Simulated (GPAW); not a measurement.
# Across a slab of AgBr

AgBr in the cubic space group Fm3̄m, a = 5.860 Å. An unrelaxed 11.7 Å thick slab with its faces normal to [001] was run with PBE in GPAW. The curves are averages over planes parallel to the faces: above, the electron density less that of free spherical atoms; below, what this does to the electrostatic potential. Grey lines mark the atomic planes; the vacuum lies on both sides.

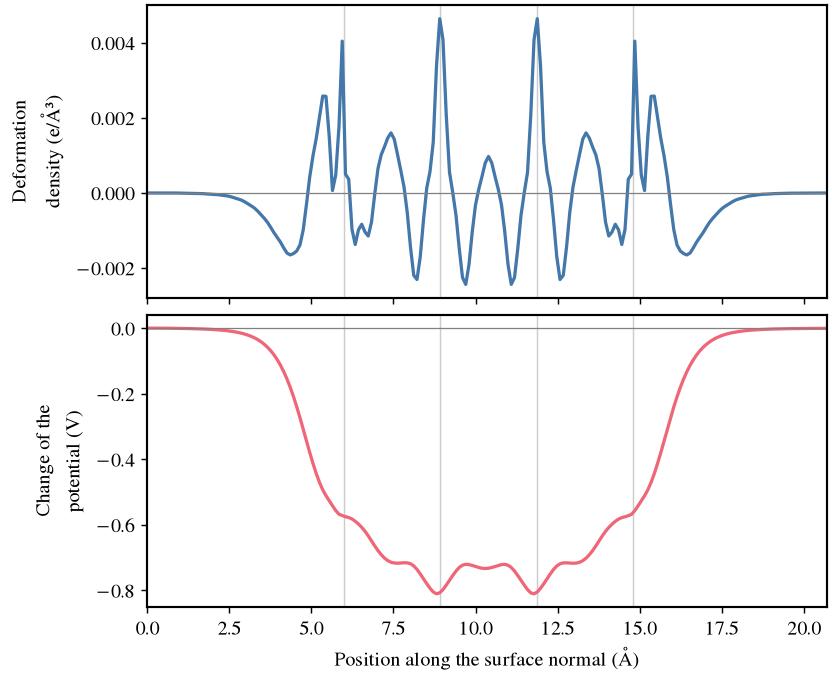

Averaged over the slab the potential changes by −0.66 V. Superposed free atoms alone have a mean inner potential of 14.87 V, so the slab comes to 14.21 V. The inner potential measures how far the electron clouds reach out, and bonding draws them in. The narrow spikes in the upper curve stem from the immediate surroundings of the nuclei.

Values given without a source come from calculations.

What the underlying runs cost (GPAW, PBE, AgBr, cutoff 450 eV), all on 4 MPI ranks of Arm Neoverse V2, shared host:

| run | atoms | k-mesh | wall time |
| --- | --- | --- | --- |
| SCF and density | 2 | 6×6×6 | 4.7 s |
| slab of the crystal | – | 3×3×1 | 66 s |
